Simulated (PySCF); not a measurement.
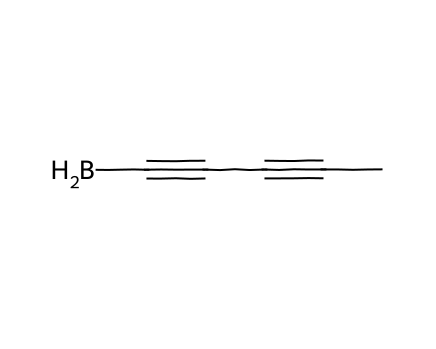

**Write the SMILES.**

BC#CC#CC

**Give the formula, hydrogens included.**

C5H5B.

More results for the same structure follow; atom numbers are the same in all pictures, views and colours differ. The computed structure is the end point of a PBE0-D3(BJ)/def2-SVP optimisation. No frequency run is at hand to confirm it as a minimum.

## NMR shielding

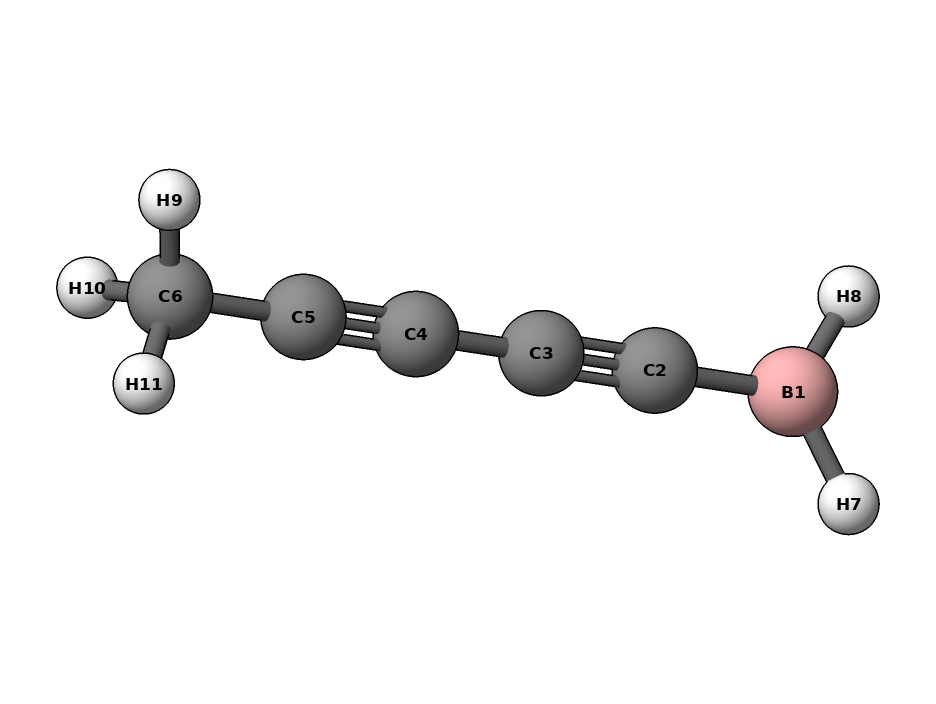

The questions are on isotropic NMR shieldings of the H atoms. No frequency run is at hand to confirm it as a minimum. Method: GIAO B97-D/pcSseg-2 NMR shielding, non-relativistic, gas phase (PySCF 2.14.0).

List the isotropic NMR shieldings of the H atoms.

```
atom  σ (ppm)
  H7    25.02
  H8    25.02
  H9    29.01
 H10    29.02
 H11    29.01
```

## Dipole moment

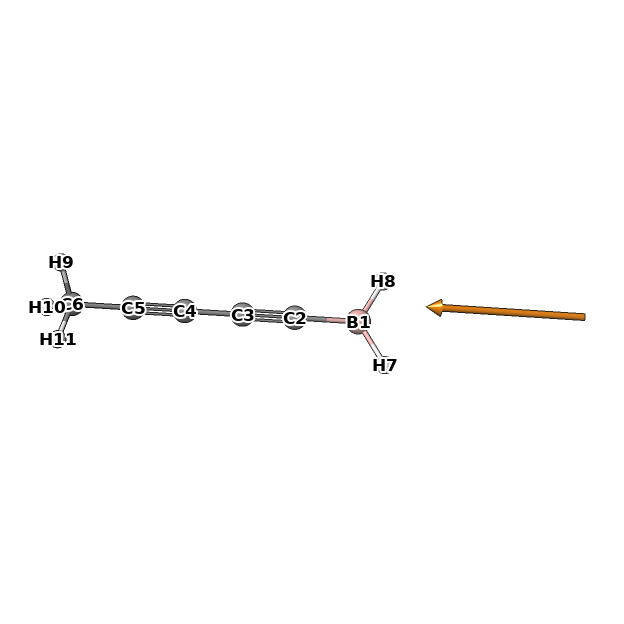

The arrow beside the molecule shows the direction of the dipole moment, from the negative to the positive end (its length means nothing). No frequency run is at hand to confirm it as a minimum. Properties computed with BP86/pcSseg-2, gas phase (PySCF 2.14.0).

**How large is the dipole moment?**

3.45 D; it points from the side of H7, H8 to the side of H9, H10, H11 (the outermost atoms at the two ends).

## Levels of theory compared

No frequency run is at hand to confirm it as a minimum. Program: PySCF 2.14.0.

Compare HOMO energy (eV), HOMO–LUMO gap (eV) at these levels: B3LYP/pcSseg-2; B97-D/pcSseg-2; BLYP/pcSseg-2; BP86/pcSseg-2; KT2/pcSseg-2; KT3/pcSseg-2; LDA/pcSseg-2; OPBE/pcSseg-2; PBE/pcSseg-2.

```json
{"level": "B3LYP/pcSseg-2", "HOMO energy (eV)": "−6.83", "HOMO–LUMO gap (eV)": "4.11"}
{"level": "B97-D/pcSseg-2", "HOMO energy (eV)": "−5.94", "HOMO–LUMO gap (eV)": "2.71"}
{"level": "BLYP/pcSseg-2", "HOMO energy (eV)": "−5.83", "HOMO–LUMO gap (eV)": "2.62"}
{"level": "BP86/pcSseg-2", "HOMO energy (eV)": "−6.08", "HOMO–LUMO gap (eV)": "2.62"}
{"level": "KT2/pcSseg-2", "HOMO energy (eV)": "−5.99", "HOMO–LUMO gap (eV)": "2.62"}
{"level": "KT3/pcSseg-2", "HOMO energy (eV)": "−6.01", "HOMO–LUMO gap (eV)": "2.70"}
{"level": "LDA/pcSseg-2", "HOMO energy (eV)": "−6.14", "HOMO–LUMO gap (eV)": "2.50"}
{"level": "OPBE/pcSseg-2", "HOMO energy (eV)": "−5.98", "HOMO–LUMO gap (eV)": "2.67"}
{"level": "PBE/pcSseg-2", "HOMO energy (eV)": "−5.99", "HOMO–LUMO gap (eV)": "2.60"}
```

Run times: 10 timed runs behind this (inputs of 11 atoms) took 29 to 58 s of wall time each (median 39 s), on one thread of Intel Xeon Platinum 8488C. Of these: B3LYP/pcSseg-2 NMR shielding, 29 s; BP86/pcSseg-2 NMR shielding, 37 s; KT3/pcSseg-2 NMR shielding, 38 s; KT2/pcSseg-2 NMR shielding, 39 s; BLYP/pcSseg-2 NMR shielding, 40 s; LDA/pcSseg-2 NMR shielding, 58 s. The times give a sense of scale, and aren't a controlled comparison. The hosts were shared, so the times are rough.
